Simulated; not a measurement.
Geometry relaxation of La$_{2}$As$_{2}$O (part 1 of 2)

La$_{2}$As$_{2}$O (slab, 5 atoms in the cell), computed with DFT PBE, scalar-relativistic, plane waves, PAW, no spin polarisation.

The input holds or restrains some coordinates. Forces given for the steps count only the free coordinates. It belongs to a series of runs on one base structure; here: O over the place (0/4, 0/4) of the surface cell, its height relaxed.

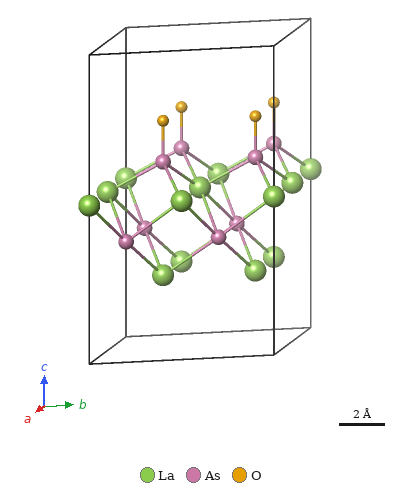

Fig. 1: The input geometry (ball-and-stick view of the 2 × 2 repeat of the cell, with the vacuum cut short, seen slightly off an axis). An atom can appear more than once, as a periodic image.

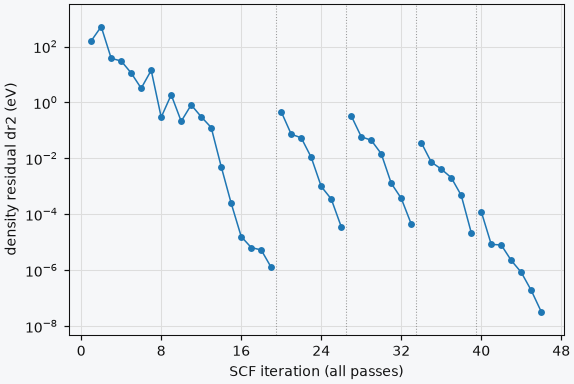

Fig. 2: Convergence of the self-consistent field: density residual dr2 against the SCF iteration. The dotted lines part the SCF passes of the relaxation: geometry steps, rejected trials and re-solves on a re-selected basis. The 5 passes take 6 to 19 iterations each, 46 in all.

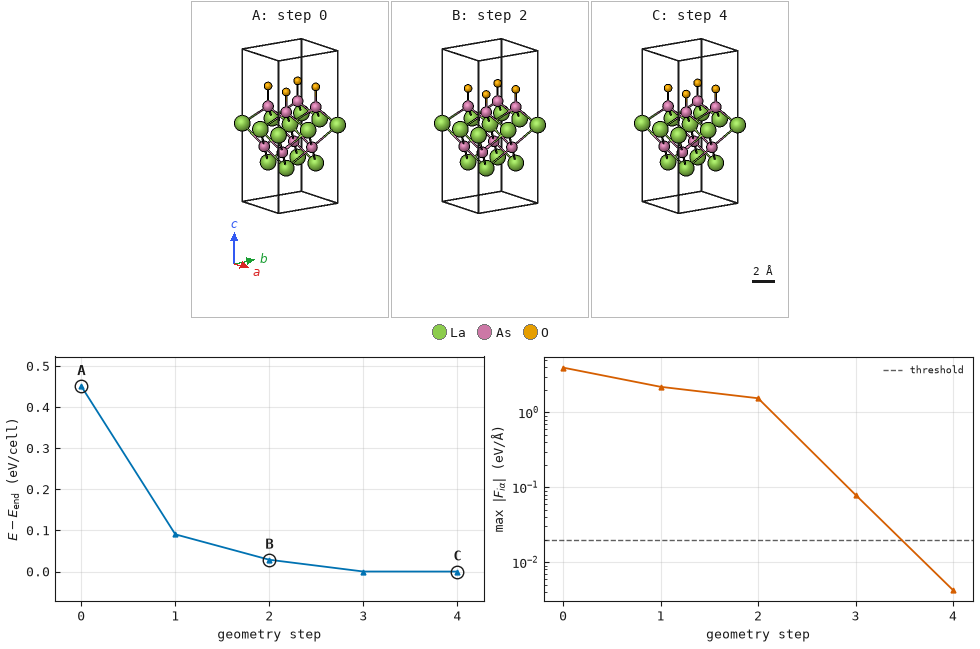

Fig. 3: Frames of the restrained relaxation (ball-and-stick view of the 2 × 2 repeat of the cell, with the vacuum cut short, seen slightly off an axis) above the curves, on which the letters mark them (the first geometry is step 0 here and step 1 in the log).

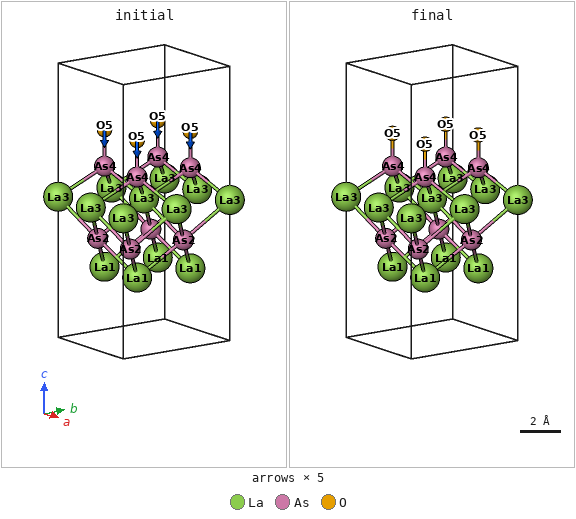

Fig. 4: Before (left) and after (right) the restrained relaxation, at one scale (ball-and-stick view of the 2 × 2 repeat of the cell, with the vacuum cut short, seen slightly off an axis). The blue arrows give the displacements, magnified 5 times. The atom that moves furthest is O5 (0.19 Å). La and As stay in place. The cell doesn't change. Among the contacts that change: As4–O5 1.860 → 1.671 Å. After 4 geometry steps the energy has fallen by 0.451 eV per cell of the calculation. The largest force component goes from 4 to 0.0042 eV/Å. (Atoms are counted from 1 in the order of the input.)

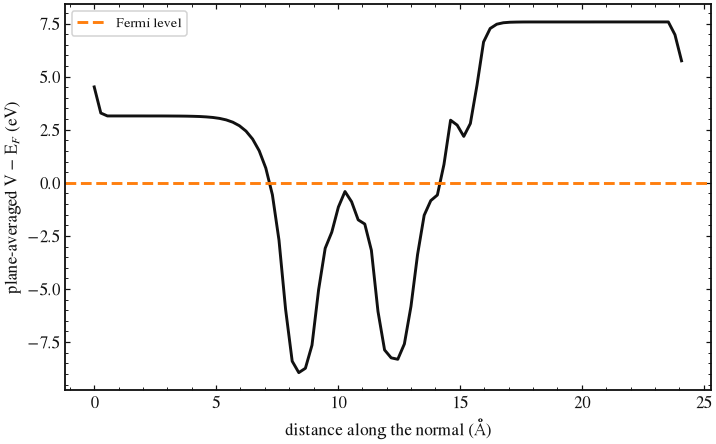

Fig. 5: Plane average of the electrostatic potential energy of an electron across the cell, from the Fermi level. The vacuum level lies 7.58 eV above the Fermi level on the upper side and 3.15 eV on the lower.

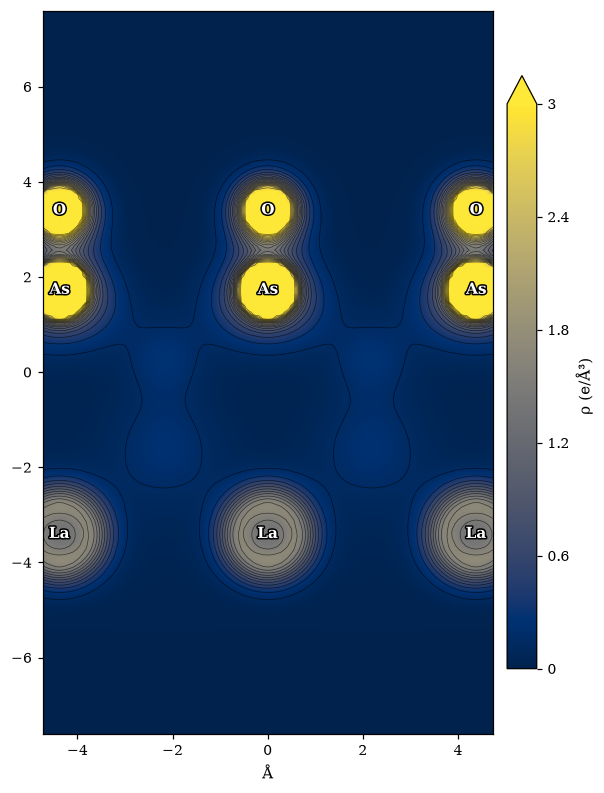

Fig. 6: Valence pseudo-density on the (11̄0) plane of the calculation cell, a cut from vacuum to vacuum. The section cuts through La, As and O sites. As–O (1.67 Å): the density is about 1.4 e/Å³ at the midpoint. The density dies away to nearly zero in the vacuum. In a PAW calculation such maps are meaningful between the atoms, not at the nuclei.

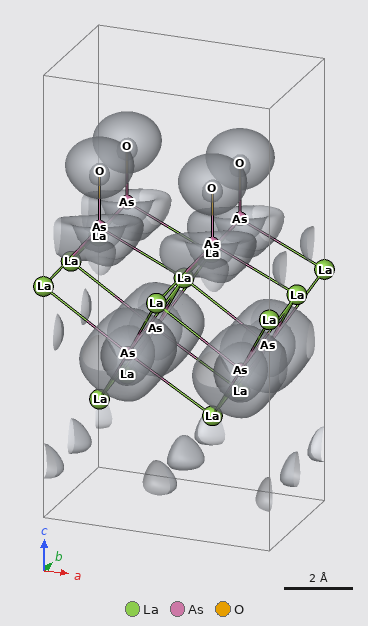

Fig. 7: Isosurface of the ELF at 0.65 (grey), seen slightly off an axis. Only the valence region is drawn (cores and ρ < 0.01 e/Å³ removed). Sticks mark near contacts. Values along the shortest contacts: La–As (2.91 Å): the ELF peaks at about 0.70 in the valence shell of As, 0.9 Å from its nucleus, and drops to about 0.30 between the two atoms (a polar contact without a shared pair, in a metal).

These pictures come from the run below.

The input:
```yaml
crystal:
  lattice:
    - [4.3798773225, 0.0, 0.0]
    - [-2.1899386613, 3.7930850268, 0.0]
    - [0.0, 0.0, 24.3642322881]
  atoms:
    - { symbol: La, position: [0.3333333333, 0.6666666667, 0.3488720637] }
    - { symbol: As, position: [0.6666666667, 0.3333333333, 0.4222615064] }
    - { symbol: La, position: [0.0, 0.0, 0.5007122547] }
    - { symbol: As, position: [0.3333333333, 0.6666666667, 0.5594880714] }
    - { symbol: O, position: [0.3333333333, 0.6666666667, 0.6358294877] }
basis:
  ecutwfc: 420
kpoints:
  mp_grid: { grid: [9, 9, 1] }
hamiltonian:
  xc: pbe
scf:
  occupations: { method: gaussian, width: 0.1 }
output:
  forces: true
  eigenvalues: true
  write_density: true
  write_potential: true
  elf: true
  volumetric_format: npy
relax:
  adjacent_minimum: "off"
  f_tol: 0.02
  max_steps: 25
  constraints: [{ sites: [0, 1, 2, 3] }, { site: 4, fix: xy }]
efield:
  axis: 3
  dipole_correction: true
  ramp_width: 0.04
```

Run as:
```bash
dft run input.yaml --threads 2 --pin off --max-ram 4096MiB --backend cpu --events-out ev --progress --plain --runs-dir out
```

Output:
```
Engine: dft, x86_64-unknown-linux-gnu
Pseudopotentials: kind: paw
Pseudopotential: La, paw, valence charge 11, recommended cutoff 420 eV (normal), La.paw
Pseudopotential: As, paw, valence charge 15, recommended cutoff 420 eV (normal), As.paw
Pseudopotential: O, paw, valence charge 6, recommended cutoff 420 eV (normal), O.paw
Functional definition: PBE
  parameter kappa = 0.804
  parameter beta = 0.06672455060314922
  exchange = pbe_x(kappa = kappa, mu = beta*pi^2/3)
  correlation = pbe_c(beta = beta)
Crystal: 5 atoms, lattice volume = 404.769 Å³
Basis set: ecut = 420 eV, 7983 PW (Γ), exchange–correlation on 60×60×360 points (8 copies of the dense FFT grid, shifted against one another)
Bands: 35, of which v1, the nominal top of the filled ones, is band 29 counted from 1 (28 counted from 0)
Symmetry: 6 space group operations
Space group: P3m1 (ITA 156), of the structure as read, at distance tolerance 7.4e-5 Å
k-points: 12 of 81 (time reversal used)
Non-local potential: La, projectors of the file, l = 0: 3, l = 1: 2, l = 2: 2, l = 3: 3
Non-local potential: As, projectors of the file, l = 0: 2, l = 1: 2, l = 2: 3, l = 3: 1
Non-local potential: O, projectors of the file, l = 0: 2, l = 1: 2, l = 2: 1
PAW form: soft (Blöchl's): semilocal exchange-correlation on the pseudo side does not see the compensation charge
PAW one-centre angular grid: La, 590 points (default); XC on 64 Gauss nodes
PAW one-centre angular grid: As, 590 points (default); XC on 64 Gauss nodes
PAW one-centre angular grid: O, 110 points (default); XC on 64 Gauss nodes
Initial density: superposition of atomic densities (neutral atoms: chi_scale 0, normalization atom), corrected by the library's trained network
Initial wavefunctions: pseudopotential atomic-orbital guess
Functional: x = pbe(κ = 0.804, μ = 0.2195149727645171), c = pbe(β = 0.06672455060314922)
SCF iter   1: F=—  HF=-22782.300077 eV  |F-HF|=—  |Δ(HF+E_count)|=         —  Δρ=7.21e-2  dr2=1.59e2  ethr=1.77e-3  p=-0.650 e·Å  D=-2.91e-1 V/Å  ΔV_dip=7.08 eV  dr2_dipole=7.42e1  V_vac-E_F(+/−)=9.42/2.33 eV  ⟨swp⟩=8.1  Hψ=1902  notcnv=0
efield: sawtooth ramp at fractional position 0.9724 (placed from the atoms, in the widest stretch of the axis that holds none; the zero of the levels goes with the place), width 0.0400; the density the first Hamiltonian is built on has a dipole p = -0.650 e·Å; the dipole correction subtracts the counter field D = -2.91e-1 V/Å, which shifts the + side's vacuum level by +7.08 eV against the − side's; the planar-averaged density in the ramp window peaks in size at 1.5e-5 e/Å³
preconditioner: auto → LDOS  [insulator: Δε(μ)=0.129 eV  Ē_g=3.691 eV  σ=0.100 eV  W_gap=0.56  n_scr=68 (ndim 8)  ℏωp=8.3 eV  f_vac=0.590  D(μ)=1.81/eV (n_scr^D=6)  ε∞_Penn≈6.0  β→1.0]
SCF iter   2: F=—  HF=-22810.190614 eV  |F-HF|=—  |Δ(HF+E_count)|=    2.79e1  Δρ=8.79e-2  dr2=5.15e2  ethr=1.77e-3  p=0.685 e·Å  D=3.06e-1 V/Å  ΔV_dip=-7.46 eV  dr2_dipole=2.92e2  V_vac-E_F(+/−)=-0.57/6.88 eV  ⟨swp⟩=24.8  Hψ=5439  notcnv=0  recentre
SCF iter   3: F=—  HF=-22782.263363 eV  |F-HF|=—  |Δ(HF+E_count)|=    2.79e1  Δρ=4.11e-2  dr2=3.79e1  ethr=1.77e-3  p=-0.322 e·Å  D=-1.44e-1 V/Å  ΔV_dip=3.51 eV  dr2_dipole=1.63e1  V_vac-E_F(+/−)=8.24/4.75 eV  ⟨swp⟩=14.5  Hψ=2873  notcnv=0  defer=14
SCF iter   4: F=—  HF=-22781.312955 eV  |F-HF|=—  |Δ(HF+E_count)|=   9.50e-1  Δρ=3.30e-2  dr2=3.04e1  ethr=1.77e-3  p=-0.381 e·Å  D=-1.71e-1 V/Å  ΔV_dip=4.16 eV  dr2_dipole=1.35e1  V_vac-E_F(+/−)=8.19/4.04 eV  ⟨swp⟩=7.3  Hψ=912  notcnv=0  defer=20
SCF iter   5: F=—  HF=-22780.259660 eV  |F-HF|=—  |Δ(HF+E_count)|=    1.05e0  Δρ=2.15e-2  dr2=1.13e1  ethr=1.77e-3  p=-0.447 e·Å  D=-2.00e-1 V/Å  ΔV_dip=4.87 eV  dr2_dipole=4.85e0  V_vac-E_F(+/−)=7.99/3.13 eV  ⟨swp⟩=7.4  Hψ=873  notcnv=0  defer=28
SCF iter   6: F=—  HF=-22780.014825 eV  |F-HF|=—  |Δ(HF+E_count)|=   2.45e-1  Δρ=1.36e-2  dr2=3.22e0  ethr=1.77e-3  p=-0.476 e·Å  D=-2.13e-1 V/Å  ΔV_dip=5.19 eV  dr2_dipole=1.11e0  V_vac-E_F(+/−)=8.19/3.01 eV  ⟨swp⟩=5.3  Hψ=667  notcnv=0  defer=20
SCF iter   7: F=—  HF=-22780.180352 eV  |F-HF|=—  |Δ(HF+E_count)|=   1.66e-1  Δρ=2.01e-2  dr2=1.41e1  ethr=1.77e-3  p=-0.463 e·Å  D=-2.07e-1 V/Å  ΔV_dip=5.05 eV  dr2_dipole=6.42e0  V_vac-E_F(+/−)=8.62/3.58 eV  ⟨swp⟩=5.4  Hψ=681  notcnv=0  defer=19  recentre
SCF iter   8: F=—  HF=-22779.894926 eV  |F-HF|=—  |Δ(HF+E_count)|=   2.85e-1  Δρ=2.86e-3  dr2=2.97e-1  ethr=1.77e-3  p=-0.489 e·Å  D=-2.18e-1 V/Å  ΔV_dip=5.32 eV  dr2_dipole=9.57e-2  V_vac-E_F(+/−)=8.34/3.01 eV  ⟨swp⟩=5.8  Hψ=670  notcnv=0  defer=17
SCF iter   9: F=—  HF=-22779.908523 eV  |F-HF|=—  |Δ(HF+E_count)|=   1.36e-2  Δρ=7.87e-3  dr2=1.88e0  ethr=5.12e-4  p=-0.485 e·Å  D=-2.17e-1 V/Å  ΔV_dip=5.28 eV  dr2_dipole=8.08e-1  V_vac-E_F(+/−)=8.54/3.26 eV  ⟨swp⟩=5.2  Hψ=620  notcnv=0  defer=13  recentre
SCF iter  10: F=—  HF=-22779.890704 eV  |F-HF|=—  |Δ(HF+E_count)|=   1.78e-2  Δρ=2.27e-3  dr2=2.12e-1  ethr=5.12e-4  p=-0.488 e·Å  D=-2.18e-1 V/Å  ΔV_dip=5.31 eV  dr2_dipole=7.22e-2  V_vac-E_F(+/−)=8.32/3.01 eV  ⟨swp⟩=4.7  Hψ=609  notcnv=0  defer=12
SCF iter  11: F=—  HF=-22779.888486 eV  |F-HF|=—  |Δ(HF+E_count)|=   2.22e-3  Δρ=5.11e-3  dr2=8.18e-1  ethr=3.65e-4  p=-0.477 e·Å  D=-2.13e-1 V/Å  ΔV_dip=5.20 eV  dr2_dipole=3.94e-1  V_vac-E_F(+/−)=8.30/3.10 eV  ⟨swp⟩=6.0  Hψ=722  notcnv=0  defer=9  recentre
SCF iter  12: F=—  HF=-22779.887883 eV  |F-HF|=—  |Δ(HF+E_count)|=   6.03e-4  Δρ=4.00e-3  dr2=3.08e-1  ethr=3.65e-4  p=-0.448 e·Å  D=-2.00e-1 V/Å  ΔV_dip=4.88 eV  dr2_dipole=1.06e-1  V_vac-E_F(+/−)=7.95/3.07 eV  ⟨swp⟩=4.3  Hψ=689  notcnv=0  defer=7
SCF iter  13: F=—  HF=-22779.881154 eV  |F-HF|=—  |Δ(HF+E_count)|=   6.73e-3  Δρ=2.40e-3  dr2=1.27e-1  ethr=3.65e-4  p=-0.446 e·Å  D=-2.00e-1 V/Å  ΔV_dip=4.86 eV  dr2_dipole=4.87e-2  V_vac-E_F(+/−)=7.98/3.12 eV  ⟨swp⟩=2.5  Hψ=479  notcnv=0  defer=5
SCF iter  14: F=—  HF=-22779.878086 eV  |F-HF|=—  |Δ(HF+E_count)|=   3.07e-3  Δρ=4.69e-4  dr2=5.07e-3  ethr=2.19e-4  p=-0.448 e·Å  D=-2.00e-1 V/Å  ΔV_dip=4.88 eV  dr2_dipole=1.97e-3  V_vac-E_F(+/−)=8.02/3.14 eV  ⟨swp⟩=2.0  Hψ=448  notcnv=0  defer=4
SCF iter  15: F=—  HF=-22779.878088 eV  |F-HF|=—  |Δ(HF+E_count)|=   1.79e-6  Δρ=1.06e-4  dr2=2.46e-4  ethr=8.75e-6  p=-0.447 e·Å  D=-2.00e-1 V/Å  ΔV_dip=4.87 eV  dr2_dipole=1.04e-4  V_vac-E_F(+/−)=8.02/3.15 eV  ⟨swp⟩=2.2  Hψ=484  notcnv=0  defer=3
SCF iter  16: F=—  HF=-22779.878094 eV  |F-HF|=—  |Δ(HF+E_count)|=   5.80e-6  Δρ=3.81e-5  dr2=1.60e-5  ethr=4.24e-7  p=-0.447 e·Å  D=-2.00e-1 V/Å  ΔV_dip=4.87 eV  dr2_dipole=1.11e-6  V_vac-E_F(+/−)=8.02/3.15 eV  ⟨swp⟩=2.6  Hψ=590  notcnv=0  defer=3
iter 17 did not close the SCF: its close was put off until two iterations running show no level that it waits for move by more than its bar (scf_convergence_deferred on its scf_iter line)
SCF iter  17: F=-22779.878088 eV  HF=-22779.878094 eV  |F-HF|=5.06e-6  |Δ(HF+E_count)|=   2.14e-7  Δρ=2.16e-5  dr2=6.49e-6  ethr=1.72e-8  p=-0.447 e·Å  D=-2.00e-1 V/Å  ΔV_dip=4.87 eV  dr2_dipole=3.97e-7  V_vac-E_F(+/−)=8.02/3.15 eV  ⟨swp⟩=37.6  Hψ=6703  notcnv=0
iter 18 did not close the SCF: its close was put off until two iterations running show no level that it waits for move by more than its bar (scf_convergence_deferred on its scf_iter line)
SCF iter  18: F=-22779.878088 eV  HF=-22779.878094 eV  |F-HF|=6.51e-6  |Δ(HF+E_count)|=   5.40e-7  Δρ=1.32e-5  dr2=5.31e-6  ethr=1.12e-8  p=-0.447 e·Å  D=-2.00e-1 V/Å  ΔV_dip=4.87 eV  dr2_dipole=1.63e-6  V_vac-E_F(+/−)=8.02/3.15 eV  ⟨swp⟩=13.5  Hψ=3803  notcnv=0
SCF iter  19: F=-22779.878093 eV  HF=-22779.878094 eV  |F-HF|=1.43e-6  |Δ(HF+E_count)|=   1.33e-8  Δρ=6.83e-6  dr2=1.26e-6  ethr=9.16e-9  p=-0.447 e·Å  D=-2.00e-1 V/Å  ΔV_dip=4.87 eV  dr2_dipole=3.32e-7  V_vac-E_F(+/−)=8.02/3.15 eV  ⟨swp⟩=11.1  Hψ=3358  notcnv=0
SCF 1 converged in 19 iterations: F = -22779.878093 eV  dr2 = 1.26e-6
  greatest PAW one-centre occupation: 0.999 electrons in one spin orbital (limit 2), on the As atom at site 3 (counted from 0), in its partial waves of l = 2
relax step   1: F+E_penalty+E_count = -22779.87809264 eV  Δ(F+E_penalty+E_count) = +0.000e0 eV  max|allowed force component| = 3.961e0 eV/Å  Δτ_max = 0.0000 Å  (19 SCF iters, dr2 threshold 1.00e-5 eV, accepted)
Initial density: handed on by an earlier stage of this run
Initial wavefunctions: those handed on with the density
iter 1 solved again at ethr=7.71e-4 eV; its pass at ethr=3.10e-3 eV (dr2=4.47e-1 eV) is discarded
SCF iter   1: F=—  HF=-22780.278907 eV  |F-HF|=—  |Δ(HF+E_count)|=         —  Δρ=1.02e-2  dr2=4.67e-1  ethr=7.71e-4  p=-0.447 e·Å  D=-2.00e-1 V/Å  ΔV_dip=4.87 eV  dr2_dipole=7.88e-2  V_vac-E_F(+/−)=8.03/3.16 eV  ⟨swp⟩=1.0  Hψ=1446  notcnv=0  defer=1
efield: sawtooth ramp at fractional position 0.9724 (handed on by an earlier solve), width 0.0400; the density the first Hamiltonian is built on has a dipole p = -0.447 e·Å; the dipole correction subtracts the counter field D = -2.00e-1 V/Å, which shifts the + side's vacuum level by +4.87 eV against the − side's; the planar-averaged density in the ramp window peaks in size at 1.7e-6 e/Å³
preconditioner: auto → LDOS  [metal: Δε(μ)=0.017 eV  Ē_g=4.311 eV  σ=0.100 eV  W_gap=0.09  n_scr=68 (ndim 8)  ℏωp=8.3 eV  f_vac=0.594  D(μ)=9.47/eV (n_scr^D=68)  β→1.0]
SCF iter   2: F=—  HF=-22780.232958 eV  |F-HF|=—  |Δ(HF+E_count)|=   4.59e-2  Δρ=3.09e-3  dr2=7.32e-2  ethr=7.71e-4  p=-0.425 e·Å  D=-1.90e-1 V/Å  ΔV_dip=4.62 eV  dr2_dipole=3.87e-4  V_vac-E_F(+/−)=7.76/3.14 eV  ⟨swp⟩=2.0  Hψ=648  notcnv=0  defer=1
SCF iter   3: F=—  HF=-22780.241160 eV  |F-HF|=—  |Δ(HF+E_count)|=   8.20e-3  Δρ=2.62e-3  dr2=5.45e-2  ethr=1.26e-4  p=-0.423 e·Å  D=-1.89e-1 V/Å  ΔV_dip=4.61 eV  dr2_dipole=6.66e-3  V_vac-E_F(+/−)=7.76/3.15 eV  ⟨swp⟩=1.6  Hψ=426  notcnv=0  defer=1
SCF iter   4: F=—  HF=-22780.239868 eV  |F-HF|=—  |Δ(HF+E_count)|=   1.29e-3  Δρ=9.94e-4  dr2=1.09e-2  ethr=9.40e-5  p=-0.421 e·Å  D=-1.88e-1 V/Å  ΔV_dip=4.59 eV  dr2_dipole=4.05e-5  V_vac-E_F(+/−)=7.73/3.15 eV  ⟨swp⟩=1.9  Hψ=654  notcnv=0  defer=1
SCF iter   5: F=—  HF=-22780.238799 eV  |F-HF|=—  |Δ(HF+E_count)|=   1.07e-3  Δρ=2.61e-4  dr2=9.91e-4  ethr=1.88e-5  p=-0.422 e·Å  D=-1.88e-1 V/Å  ΔV_dip=4.59 eV  dr2_dipole=3.00e-5  V_vac-E_F(+/−)=7.74/3.15 eV  ⟨swp⟩=2.0  Hψ=738  notcnv=0  defer=1
SCF iter   6: F=—  HF=-22780.238657 eV  |F-HF|=—  |Δ(HF+E_count)|=   1.43e-4  Δρ=1.13e-4  dr2=3.54e-4  ethr=1.71e-6  p=-0.424 e·Å  D=-1.90e-1 V/Å  ΔV_dip=4.62 eV  dr2_dipole=8.52e-5  V_vac-E_F(+/−)=7.77/3.15 eV  ⟨swp⟩=2.0  Hψ=773  notcnv=0  defer=1
SCF iter   7: F=-22780.238630 eV  HF=-22780.238674 eV  |F-HF|=4.34e-5  |Δ(HF+E_count)|=   1.70e-5  Δρ=3.68e-5  dr2=3.60e-5  ethr=1.72e-7  p=-0.425 e·Å  D=-1.90e-1 V/Å  ΔV_dip=4.63 eV  dr2_dipole=5.81e-6  V_vac-E_F(+/−)=7.78/3.15 eV  ⟨swp⟩=20.5  Hψ=4910  notcnv=0
SCF 2 converged in 7 iterations: F = -22780.238630 eV  dr2 = 3.60e-5
  Residual-converged pass: ⟨swp⟩=1.2  Hψ=471  notcnv=0  max |occ|·‖R‖ = 7.0e-9 eV (tolerance 1.0e-8 eV)  dr2=3.60e-5  dr2_onsite=6.75e-6  max |Δocc| = 1.8e-10
```

Timing: the PBE relaxation behind this (5 atoms in its input) needed 78 s of wall time on 2 threads of Intel Xeon Platinum 8488C (Sapphire Rapids), with a peak memory of 0.67 GiB. The host was shared, so the time is rough. The program was a development build.
